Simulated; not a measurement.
**Molecular dynamics, with input and output: TiNH$_{3}$OF$_{2}$ (part 1 of 2)**

System: TiNH$_{3}$OF$_{2}$.
Method: RHF/def2-SVP.

It belongs to a series of runs on one base structure; here: dynamics from the start.

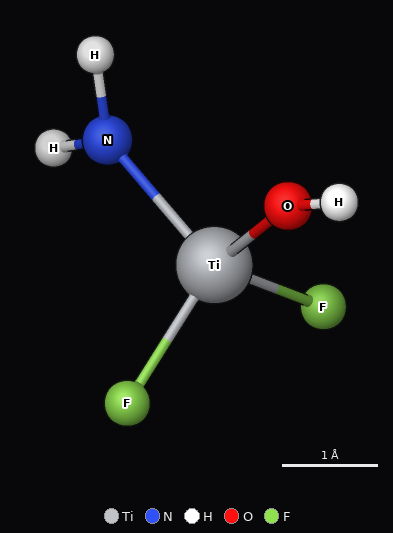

*The structure as given in the input (ball-and-stick view, seen at a tilt). Sticks mark near contacts.*

### Input file
```yaml
crystal:
  periodic: [false, false, false]
  atoms:
    - { symbol: Ti, position_ang: [-0.009162, -0.116374, 0.090761] }
    - { symbol: "N", position_ang: [-0.01777, -0.008716, 1.930339] }
    - { symbol: H, position_ang: [-0.8446, 0.11815, 2.488152] }
    - { symbol: H, position_ang: [0.800557, -0.066337, 2.509641] }
    - { symbol: O, position_ang: [1.649419, -0.31162, -0.410649] }
    - { symbol: H, position_ang: [2.399403, -0.438143, -0.967531] }
    - { symbol: F, position_ang: [-0.746134, 1.319192, -0.585735] }
    - { symbol: F, position_ang: [-1.018012, -1.448252, -0.429177] }
basis:
  gaussian: { orbitals: def2-SVP }
hamiltonian:
  xc: hf
md:
  timestep: 1.0
  n_steps: 150
  ensemble: nve_milne
  temperature: 3000.0
  initial_velocities: maxwell_boltzmann
  seed: 882743
```

Command:
```bash
dft run input.yaml --threads 1 --pin off --max-ram 2048MiB --backend cpu --events-out ev --progress --plain --runs-dir out
```

### The program's output
```
Engine: dft, x86_64-unknown-linux-gnu
Functional definition: HF
  exchange = exact_x
  correlation = 0
1139 factors; integrals over basis functions are off by at most 3.6e-4 eV
mean field evaluation 1: about -32050.3298 eV, gradient 6.9e1 eV
mean field evaluation 2: about -32050.4345 eV, gradient 6.9e1 eV
mean field evaluation 4: about -32059.6305 eV, gradient 5.5e0 eV
mean field evaluation 8: about -32059.7476 eV, gradient 2.2e-1 eV
mean field -32059.74779856 eV, -1178.1740007196 hartree, gradient 8.6e-5 eV, S^2 0.000000; 0 other end points of the search recorded, 0 dependent functions left out
the calculation of the forces begins
reference -32059.74779856 eV, -1178.1740007196 hartree; 29, 29 occupied and 73, 73 virtual orbitals, 1139 factors
md step     0: t =     0.00 fs  T =  3000.0 K  F+E_penalty+E_count = -32059.74779856 eV  E_kin = 2.326680 eV  conserved = -32057.42111858 eV  (40 SCF iters)
these checks for a lower state are left out or cut short: starts, cluster_reference, orbital_swaps, neighbouring_geometries, increment
1139 factors; integrals over basis functions are off by at most 3.3e-4 eV
mean field evaluation 16: about -32058.8881 eV, gradient 2.3e-3 eV
mean field -32058.88808433 eV, -1178.1424068042 hartree, gradient 1.4e-5 eV, S^2 0.000000; 0 other end points of the search recorded, 0 dependent functions left out
the calculation of the forces begins
reference -32058.88808433 eV, -1178.1424068042 hartree; 29, 29 occupied and 73, 73 virtual orbitals, 1139 factors
md step     1: t =     1.00 fs  T =  2008.4 K  F+E_penalty+E_count = -32058.88808433 eV  E_kin = 1.557650 eV  conserved = -32057.33043457 eV  (42 SCF iters)
[... from here on the SCF iterations and repeated set-up lines of each step are left out, up to the last step ...]
md step     2: t =     2.00 fs  T =  1697.3 K  F+E_penalty+E_count = -32058.79309345 eV  E_kin = 1.316336 eV  conserved = -32057.47675697 eV  (42 SCF iters)
md step     3: t =     3.00 fs  T =  2723.9 K  F+E_penalty+E_count = -32059.48558801 eV  E_kin = 2.112552 eV  conserved = -32057.37303559 eV  (42 SCF iters)
md step     4: t =     4.00 fs  T =  2031.2 K  F+E_penalty+E_count = -32059.19552662 eV  E_kin = 1.575350 eV  conserved = -32057.62017661 eV  (42 SCF iters)
md step     5: t =     5.00 fs  T =  1432.9 K  F+E_penalty+E_count = -32058.40421049 eV  E_kin = 1.111304 eV  conserved = -32057.29290628 eV  (42 SCF iters)
md step     6: t =     6.00 fs  T =   798.2 K  F+E_penalty+E_count = -32058.01209235 eV  E_kin = 0.619022 eV  conserved = -32057.39307003 eV  (43 SCF iters)
md step     7: t =     7.00 fs  T =  1075.2 K  F+E_penalty+E_count = -32058.23368623 eV  E_kin = 0.833870 eV  conserved = -32057.39981615 eV  (43 SCF iters)
md step     8: t =     8.00 fs  T =  1359.7 K  F+E_penalty+E_count = -32058.61304203 eV  E_kin = 1.054509 eV  conserved = -32057.55853334 eV  (42 SCF iters)
md step     9: t =     9.00 fs  T =  1967.3 K  F+E_penalty+E_count = -32058.91102094 eV  E_kin = 1.525784 eV  conserved = -32057.38523657 eV  (41 SCF iters)
md step    10: t =    10.00 fs  T =  1436.5 K  F+E_penalty+E_count = -32058.32515961 eV  E_kin = 1.114107 eV  conserved = -32057.21105283 eV  (41 SCF iters)
md step    11: t =    11.00 fs  T =   699.1 K  F+E_penalty+E_count = -32058.22146626 eV  E_kin = 0.542212 eV  conserved = -32057.67925443 eV  (43 SCF iters)
md step    12: t =    12.00 fs  T =  1116.5 K  F+E_penalty+E_count = -32058.65257515 eV  E_kin = 0.865937 eV  conserved = -32057.78663779 eV  (42 SCF iters)
md step    13: t =    13.00 fs  T =  1457.4 K  F+E_penalty+E_count = -32058.83802534 eV  E_kin = 1.130306 eV  conserved = -32057.70771892 eV  (42 SCF iters)
md step    14: t =    14.00 fs  T =  1573.5 K  F+E_penalty+E_count = -32058.31003478 eV  E_kin = 1.220375 eV  conserved = -32057.08965931 eV  (42 SCF iters)
md step    15: t =    15.00 fs  T =   765.2 K  F+E_penalty+E_count = -32058.13695973 eV  E_kin = 0.593443 eV  conserved = -32057.54351636 eV  (43 SCF iters)
md step    16: t =    16.00 fs  T =   946.9 K  F+E_penalty+E_count = -32058.30087139 eV  E_kin = 0.734359 eV  conserved = -32057.56651270 eV  (42 SCF iters)
md step    17: t =    17.00 fs  T =  1050.5 K  F+E_penalty+E_count = -32058.43956912 eV  E_kin = 0.814689 eV  conserved = -32057.62488035 eV  (43 SCF iters)
md step    18: t =    18.00 fs  T =  2245.3 K  F+E_penalty+E_count = -32059.03385969 eV  E_kin = 1.741343 eV  conserved = -32057.29251713 eV  (42 SCF iters)
md step    19: t =    19.00 fs  T =  2239.1 K  F+E_penalty+E_count = -32059.05540545 eV  E_kin = 1.736565 eV  conserved = -32057.31883996 eV  (73 SCF iters)
md step    20: t =    20.00 fs  T =   985.9 K  F+E_penalty+E_count = -32058.68691592 eV  E_kin = 0.764600 eV  conserved = -32057.92231555 eV  (42 SCF iters)
md step    21: t =    21.00 fs  T =  1056.9 K  F+E_penalty+E_count = -32058.52022716 eV  E_kin = 0.819725 eV  conserved = -32057.70050172 eV  (44 SCF iters)
md step    22: t =    22.00 fs  T =  2132.5 K  F+E_penalty+E_count = -32059.14539936 eV  E_kin = 1.653869 eV  conserved = -32057.49153053 eV  (43 SCF iters)
md step    23: t =    23.00 fs  T =  2223.4 K  F+E_penalty+E_count = -32058.89230769 eV  E_kin = 1.724395 eV  conserved = -32057.16791252 eV  (42 SCF iters)
md step    24: t =    24.00 fs  T =  1095.0 K  F+E_penalty+E_count = -32058.44518769 eV  E_kin = 0.849202 eV  conserved = -32057.59598587 eV  (42 SCF iters)
md step    25: t =    25.00 fs  T =   749.8 K  F+E_penalty+E_count = -32058.08174782 eV  E_kin = 0.581482 eV  conserved = -32057.50026612 eV  (44 SCF iters)
md step    26: t =    26.00 fs  T =   684.5 K  F+E_penalty+E_count = -32058.04822447 eV  E_kin = 0.530891 eV  conserved = -32057.51733352 eV  (44 SCF iters)
md step    27: t =    27.00 fs  T =  1703.3 K  F+E_penalty+E_count = -32058.64196313 eV  E_kin = 1.320994 eV  conserved = -32057.32096916 eV  (43 SCF iters)
md step    28: t =    28.00 fs  T =  1989.8 K  F+E_penalty+E_count = -32059.00443393 eV  E_kin = 1.543204 eV  conserved = -32057.46123034 eV  (43 SCF iters)
md step    29: t =    29.00 fs  T =  1194.5 K  F+E_penalty+E_count = -32058.68389393 eV  E_kin = 0.926443 eV  conserved = -32057.75745046 eV  (42 SCF iters)
md step    30: t =    30.00 fs  T =   901.5 K  F+E_penalty+E_count = -32058.02824345 eV  E_kin = 0.699200 eV  conserved = -32057.32904388 eV  (42 SCF iters)
md step    31: t =    31.00 fs  T =  1898.1 K  F+E_penalty+E_count = -32058.74812700 eV  E_kin = 1.472081 eV  conserved = -32057.27604637 eV  (43 SCF iters)
md step    32: t =    32.00 fs  T =  1439.3 K  F+E_penalty+E_count = -32058.89792806 eV  E_kin = 1.116295 eV  conserved = -32057.78163323 eV  (42 SCF iters)
md step    33: t =    33.00 fs  T =  1207.2 K  F+E_penalty+E_count = -32058.38015559 eV  E_kin = 0.936234 eV  conserved = -32057.44392144 eV  (43 SCF iters)
md step    34: t =    34.00 fs  T =   794.7 K  F+E_penalty+E_count = -32057.94838451 eV  E_kin = 0.616357 eV  conserved = -32057.33202766 eV  (43 SCF iters)
md step    35: t =    35.00 fs  T =   888.6 K  F+E_penalty+E_count = -32058.16961426 eV  E_kin = 0.689162 eV  conserved = -32057.48045194 eV  (42 SCF iters)
md step    36: t =    36.00 fs  T =  1063.1 K  F+E_penalty+E_count = -32058.37326820 eV  E_kin = 0.824475 eV  conserved = -32057.54879345 eV  (43 SCF iters)
md step    37: t =    37.00 fs  T =  1381.7 K  F+E_penalty+E_count = -32058.62459024 eV  E_kin = 1.071606 eV  conserved = -32057.55298457 eV  (43 SCF iters)
md step    38: t =    38.00 fs  T =  2205.9 K  F+E_penalty+E_count = -32058.91522498 eV  E_kin = 1.710841 eV  conserved = -32057.20438445 eV  (42 SCF iters)
md step    39: t =    39.00 fs  T =  1440.9 K  F+E_penalty+E_count = -32058.66295058 eV  E_kin = 1.117493 eV  conserved = -32057.54545807 eV  (41 SCF iters)
md step    40: t =    40.00 fs  T =  1299.9 K  F+E_penalty+E_count = -32058.68934703 eV  E_kin = 1.008167 eV  conserved = -32057.68118005 eV  (41 SCF iters)
md step    41: t =    41.00 fs  T =  1338.4 K  F+E_penalty+E_count = -32058.79929144 eV  E_kin = 1.037984 eV  conserved = -32057.76130718 eV  (42 SCF iters)
md step    42: t =    42.00 fs  T =  2053.0 K  F+E_penalty+E_count = -32058.89654549 eV  E_kin = 1.592244 eV  conserved = -32057.30430159 eV  (43 SCF iters)
md step    43: t =    43.00 fs  T =  1766.8 K  F+E_penalty+E_count = -32058.67491619 eV  E_kin = 1.370257 eV  conserved = -32057.30465959 eV  (42 SCF iters)
md step    44: t =    44.00 fs  T =  1023.5 K  F+E_penalty+E_count = -32058.41484760 eV  E_kin = 0.793819 eV  conserved = -32057.62102817 eV  (41 SCF iters)
md step    45: t =    45.00 fs  T =   706.4 K  F+E_penalty+E_count = -32058.03379178 eV  E_kin = 0.547860 eV  conserved = -32057.48593204 eV  (43 SCF iters)
md step    46: t =    46.00 fs  T =   674.3 K  F+E_penalty+E_count = -32058.00055383 eV  E_kin = 0.522951 eV  conserved = -32057.47760242 eV  (43 SCF iters)
md step    47: t =    47.00 fs  T =  1706.9 K  F+E_penalty+E_count = -32058.59369787 eV  E_kin = 1.323815 eV  conserved = -32057.26988308 eV  (41 SCF iters)
md step    48: t =    48.00 fs  T =  1760.8 K  F+E_penalty+E_count = -32058.99152831 eV  E_kin = 1.365640 eV  conserved = -32057.62588846 eV  (42 SCF iters)
md step    49: t =    49.00 fs  T =  1241.4 K  F+E_penalty+E_count = -32058.61508714 eV  E_kin = 0.962808 eV  conserved = -32057.65227912 eV  (42 SCF iters)
md step    50: t =    50.00 fs  T =   589.0 K  F+E_penalty+E_count = -32057.74532742 eV  E_kin = 0.456830 eV  conserved = -32057.28849771 eV  (41 SCF iters)
md step    51: t =    51.00 fs  T =  1974.7 K  F+E_penalty+E_count = -32058.69229588 eV  E_kin = 1.531505 eV  conserved = -32057.16079075 eV  (41 SCF iters)
md step    52: t =    52.00 fs  T =  1398.8 K  F+E_penalty+E_count = -32058.91791959 eV  E_kin = 1.084879 eV  conserved = -32057.83304020 eV  (41 SCF iters)
md step    53: t =    53.00 fs  T =  1342.3 K  F+E_penalty+E_count = -32058.48430028 eV  E_kin = 1.041007 eV  conserved = -32057.44329284 eV  (41 SCF iters)
md step    54: t =    54.00 fs  T =   799.1 K  F+E_penalty+E_count = -32057.91704652 eV  E_kin = 0.619787 eV  conserved = -32057.29725912 eV  (67 SCF iters)
md step    55: t =    55.00 fs  T =   779.1 K  F+E_penalty+E_count = -32058.08743160 eV  E_kin = 0.604266 eV  conserved = -32057.48316511 eV  (44 SCF iters)
md step    56: t =    56.00 fs  T =  1313.7 K  F+E_penalty+E_count = -32058.50983869 eV  E_kin = 1.018874 eV  conserved = -32057.49096493 eV  (43 SCF iters)
md step    57: t =    57.00 fs  T =  1635.9 K  F+E_penalty+E_count = -32058.95019999 eV  E_kin = 1.268710 eV  conserved = -32057.68149031 eV  (43 SCF iters)
md step    58: t =    58.00 fs  T =  2817.1 K  F+E_penalty+E_count = -32059.29278682 eV  E_kin = 2.184793 eV  conserved = -32057.10799389 eV  (42 SCF iters)
md step    59: t =    59.00 fs  T =  1961.2 K  F+E_penalty+E_count = -32059.04739341 eV  E_kin = 1.521028 eV  conserved = -32057.52636580 eV  (42 SCF iters)
md step    60: t =    60.00 fs  T =  1718.3 K  F+E_penalty+E_count = -32059.12741551 eV  E_kin = 1.332677 eV  conserved = -32057.79473816 eV  (43 SCF iters)
md step    61: t =    61.00 fs  T =  2038.7 K  F+E_penalty+E_count = -32059.27331965 eV  E_kin = 1.581096 eV  conserved = -32057.69222352 eV  (43 SCF iters)
md step    62: t =    62.00 fs  T =  2681.7 K  F+E_penalty+E_count = -32059.25924011 eV  E_kin = 2.079842 eV  conserved = -32057.17939848 eV  (43 SCF iters)
md step    63: t =    63.00 fs  T =  1716.3 K  F+E_penalty+E_count = -32058.79153579 eV  E_kin = 1.331101 eV  conserved = -32057.46043493 eV  (42 SCF iters)
md step    64: t =    64.00 fs  T =  1377.1 K  F+E_penalty+E_count = -32058.58233623 eV  E_kin = 1.068027 eV  conserved = -32057.51430973 eV  (42 SCF iters)
md step    65: t =    65.00 fs  T =  1137.0 K  F+E_penalty+E_count = -32058.39479769 eV  E_kin = 0.881849 eV  conserved = -32057.51294855 eV  (43 SCF iters)
md step    66: t =    66.00 fs  T =  1445.8 K  F+E_penalty+E_count = -32058.65651644 eV  E_kin = 1.121292 eV  conserved = -32057.53522477 eV  (43 SCF iters)
md step    67: t =    67.00 fs  T =  2638.4 K  F+E_penalty+E_count = -32059.23401872 eV  E_kin = 2.046211 eV  conserved = -32057.18780755 eV  (43 SCF iters)
md step    68: t =    68.00 fs  T =  1706.9 K  F+E_penalty+E_count = -32059.06942569 eV  E_kin = 1.323790 eV  conserved = -32057.74563586 eV  (43 SCF iters)
md step    69: t =    69.00 fs  T =   869.6 K  F+E_penalty+E_count = -32058.25236111 eV  E_kin = 0.674390 eV  conserved = -32057.57797077 eV  (43 SCF iters)
md step    70: t =    70.00 fs  T =  1028.1 K  F+E_penalty+E_count = -32058.31179742 eV  E_kin = 0.797374 eV  conserved = -32057.51442350 eV  (43 SCF iters)
md step    71: t =    71.00 fs  T =  2070.4 K  F+E_penalty+E_count = -32058.86116120 eV  E_kin = 1.605723 eV  conserved = -32057.25543773 eV  (43 SCF iters)
md step    72: t =    72.00 fs  T =  1251.2 K  F+E_penalty+E_count = -32058.53009557 eV  E_kin = 0.970357 eV  conserved = -32057.55973827 eV  (43 SCF iters)
md step    73: t =    73.00 fs  T =   641.5 K  F+E_penalty+E_count = -32057.91352533 eV  E_kin = 0.497536 eV  conserved = -32057.41598924 eV  (44 SCF iters)
md step    74: t =    74.00 fs  T =   240.1 K  F+E_penalty+E_count = -32057.61386161 eV  E_kin = 0.186205 eV  conserved = -32057.42765647 eV  (45 SCF iters)
md step    75: t =    75.00 fs  T =   821.7 K  F+E_penalty+E_count = -32058.06460771 eV  E_kin = 0.637277 eV  conserved = -32057.42733052 eV  (45 SCF iters)
md step    76: t =    76.00 fs  T =  1535.0 K  F+E_penalty+E_count = -32058.64196243 eV  E_kin = 1.190505 eV  conserved = -32057.45145715 eV  (43 SCF iters)
md step    77: t =    77.00 fs  T =  1706.3 K  F+E_penalty+E_count = -32058.84273361 eV  E_kin = 1.323309 eV  conserved = -32057.51942421 eV  (43 SCF iters)
md step    78: t =    78.00 fs  T =  1107.8 K  F+E_penalty+E_count = -32058.16483237 eV  E_kin = 0.859171 eV  conserved = -32057.30566116 eV  (43 SCF iters)
md step    79: t =    79.00 fs  T =  1277.1 K  F+E_penalty+E_count = -32058.47081551 eV  E_kin = 0.990463 eV  conserved = -32057.48035287 eV  (44 SCF iters)
md step    80: t =    80.00 fs  T =  1773.1 K  F+E_penalty+E_count = -32059.14721888 eV  E_kin = 1.375183 eV  conserved = -32057.77203589 eV  (42 SCF iters)
md step    81: t =    81.00 fs  T =  1952.7 K  F+E_penalty+E_count = -32059.16353718 eV  E_kin = 1.514405 eV  conserved = -32057.64913224 eV  (43 SCF iters)
md step    82: t =    82.00 fs  T =  1631.0 K  F+E_penalty+E_count = -32058.47246676 eV  E_kin = 1.264968 eV  conserved = -32057.20749912 eV  (43 SCF iters)
md step    83: t =    83.00 fs  T =  1060.9 K  F+E_penalty+E_count = -32058.37649677 eV  E_kin = 0.822756 eV  conserved = -32057.55374034 eV  (44 SCF iters)
md step    84: t =    84.00 fs  T =  1355.1 K  F+E_penalty+E_count = -32058.57638093 eV  E_kin = 1.050938 eV  conserved = -32057.52544265 eV  (44 SCF iters)
md step    85: t =    85.00 fs  T =  1376.5 K  F+E_penalty+E_count = -32058.74463673 eV  E_kin = 1.067589 eV  conserved = -32057.67704786 eV  (42 SCF iters)
md step    86: t =    86.00 fs  T =  2410.6 K  F+E_penalty+E_count = -32059.14327299 eV  E_kin = 1.869576 eV  conserved = -32057.27369721 eV  (73 SCF iters)
md step    87: t =    87.00 fs  T =  2147.7 K  F+E_penalty+E_count = -32058.99417052 eV  E_kin = 1.665690 eV  conserved = -32057.32848032 eV  (42 SCF iters)
md step    88: t =    88.00 fs  T =  1141.4 K  F+E_penalty+E_count = -32058.83886531 eV  E_kin = 0.885196 eV  conserved = -32057.95366890 eV  (43 SCF iters)
md step    89: t =    89.00 fs  T =  1712.2 K  F+E_penalty+E_count = -32058.94339520 eV  E_kin = 1.327897 eV  conserved = -32057.61549866 eV  (42 SCF iters)
md step    90: t =    90.00 fs  T =  2294.2 K  F+E_penalty+E_count = -32059.07143130 eV  E_kin = 1.779278 eV  conserved = -32057.29215300 eV  (42 SCF iters)
md step    91: t =    91.00 fs  T =  1428.8 K  F+E_penalty+E_count = -32058.68343836 eV  E_kin = 1.108142 eV  conserved = -32057.57529647 eV  (43 SCF iters)
md step    92: t =    92.00 fs  T =   927.1 K  F+E_penalty+E_count = -32058.25586840 eV  E_kin = 0.719013 eV  conserved = -32057.53685552 eV  (43 SCF iters)
md step    93: t =    93.00 fs  T =   687.7 K  F+E_penalty+E_count = -32057.95758282 eV  E_kin = 0.533366 eV  conserved = -32057.42421642 eV  (43 SCF iters)
md step    94: t =    94.00 fs  T =   621.5 K  F+E_penalty+E_count = -32058.07459214 eV  E_kin = 0.482027 eV  conserved = -32057.59256492 eV  (44 SCF iters)
md step    95: t =    95.00 fs  T =  1528.8 K  F+E_penalty+E_count = -32058.59803261 eV  E_kin = 1.185645 eV  conserved = -32057.41238810 eV  (42 SCF iters)
md step    96: t =    96.00 fs  T =  1809.5 K  F+E_penalty+E_count = -32058.93221014 eV  E_kin = 1.403412 eV  conserved = -32057.52879854 eV  (43 SCF iters)
md step    97: t =    97.00 fs  T =  1200.3 K  F+E_penalty+E_count = -32058.49191899 eV  E_kin = 0.930901 eV  conserved = -32057.56101817 eV  (43 SCF iters)
md step    98: t =    98.00 fs  T =   702.4 K  F+E_penalty+E_count = -32058.11326132 eV  E_kin = 0.544788 eV  conserved = -32057.56847303 eV  (43 SCF iters)
md step    99: t =    99.00 fs  T =  1854.4 K  F+E_penalty+E_count = -32058.87687322 eV  E_kin = 1.438205 eV  conserved = -32057.43866837 eV  (42 SCF iters)
md step   100: t =   100.00 fs  T =  1662.6 K  F+E_penalty+E_count = -32059.06402742 eV  E_kin = 1.289407 eV  conserved = -32057.77462001 eV  (42 SCF iters)
md step   101: t =   101.00 fs  T =  1477.8 K  F+E_penalty+E_count = -32058.57308690 eV  E_kin = 1.146085 eV  conserved = -32057.42700237 eV  (42 SCF iters)
md step   102: t =   102.00 fs  T =   844.8 K  F+E_penalty+E_count = -32058.11225431 eV  E_kin = 0.655218 eV  conserved = -32057.45703633 eV  (42 SCF iters)
md step   103: t =   103.00 fs  T =   867.4 K  F+E_penalty+E_count = -32058.20552043 eV  E_kin = 0.672757 eV  conserved = -32057.53276319 eV  (43 SCF iters)
md step   104: t =   104.00 fs  T =  1142.6 K  F+E_penalty+E_count = -32058.46647770 eV  E_kin = 0.886141 eV  conserved = -32057.58033629 eV  (44 SCF iters)
md step   105: t =   105.00 fs  T =  1547.7 K  F+E_penalty+E_count = -32058.78432726 eV  E_kin = 1.200329 eV  conserved = -32057.58399791 eV  (42 SCF iters)
md step   106: t =   106.00 fs  T =  1958.9 K  F+E_penalty+E_count = -32058.80473047 eV  E_kin = 1.519253 eV  conserved = -32057.28547726 eV  (42 SCF iters)
md step   107: t =   107.00 fs  T =   963.7 K  F+E_penalty+E_count = -32058.49700953 eV  E_kin = 0.747420 eV  conserved = -32057.74958938 eV  (42 SCF iters)
md step   108: t =   108.00 fs  T =   923.9 K  F+E_penalty+E_count = -32058.36512864 eV  E_kin = 0.716528 eV  conserved = -32057.64860101 eV  (42 SCF iters)
md step   109: t =   109.00 fs  T =  1134.2 K  F+E_penalty+E_count = -32058.62924268 eV  E_kin = 0.879646 eV  conserved = -32057.74959691 eV  (42 SCF iters)
md step   110: t =   110.00 fs  T =  1941.0 K  F+E_penalty+E_count = -32058.68385219 eV  E_kin = 1.505332 eV  conserved = -32057.17852057 eV  (41 SCF iters)
md step   111: t =   111.00 fs  T =   939.2 K  F+E_penalty+E_count = -32058.27475990 eV  E_kin = 0.728394 eV  conserved = -32057.54636621 eV  (42 SCF iters)
md step   112: t =   112.00 fs  T =   802.6 K  F+E_penalty+E_count = -32058.14734146 eV  E_kin = 0.622469 eV  conserved = -32057.52487212 eV  (44 SCF iters)
md step   113: t =   113.00 fs  T =   596.5 K  F+E_penalty+E_count = -32057.95845005 eV  E_kin = 0.462653 eV  conserved = -32057.49579702 eV  (44 SCF iters)
md step   114: t =   114.00 fs  T =   574.5 K  F+E_penalty+E_count = -32058.01423304 eV  E_kin = 0.445525 eV  conserved = -32057.56870852 eV  (44 SCF iters)
md step   115: t =   115.00 fs  T =  1604.1 K  F+E_penalty+E_count = -32058.52602733 eV  E_kin = 1.244085 eV  conserved = -32057.28194254 eV  (43 SCF iters)
```

The run behind this (8 atoms in its input) took 4.3 min of wall time on one thread of Intel Xeon 6975P-C (Granite Rapids), with a peak memory of 0.23 GiB. The host was shared with other jobs. The program was a development build.
